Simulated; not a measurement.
# States layer by layer in Br/Mo(100)

The density of states of Br/Mo(100), projected onto the atoms of each layer (PBE, 5 × 5 k-points in the plane). Symbols along the top name the layers, the dashed line is the Fermi level. The brightest or darkest 1 % of values share one colour.

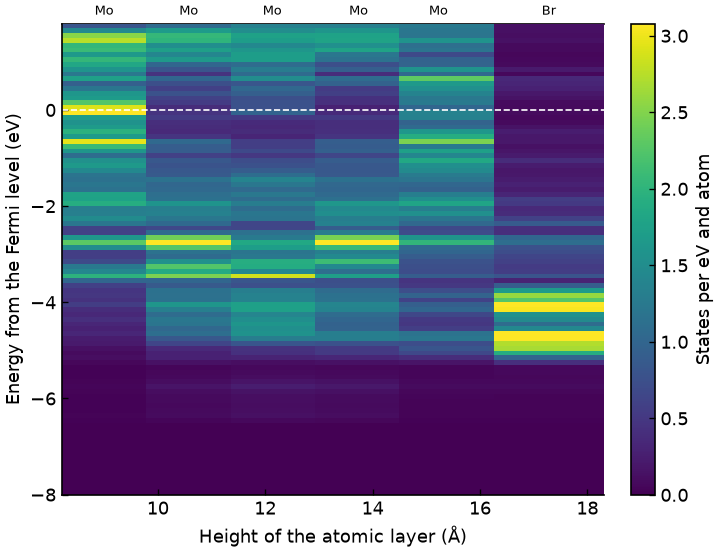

The filled Br states in this window gather around −4.4 eV: 69 % of them lie within 0.75 eV of it. Within 1 eV of the Fermi level the Mo layer at 9.0 Å has the most states, 1.83 per eV and atom, and the Br layer at 17.3 Å the fewest, 0.17. There is one Br atom to 19.8 Å² of surface. Br sits on the upper face alone, at bridge sites; whether it would rather sit elsewhere isn't told here. The lower face is bare. Only some of the empty bands were computed, so the map stops below the last of them and may lack states near its top.

Run time: 7.7 min on 4 threads of Intel Xeon Platinum 8259CL at 2.50GHz (Skylake/Cascade Lake), shared host (relaxation of atoms and DOS, PBE, Mo10Br, 22 atoms, k-mesh 5×5×1, cutoff 420 eV).
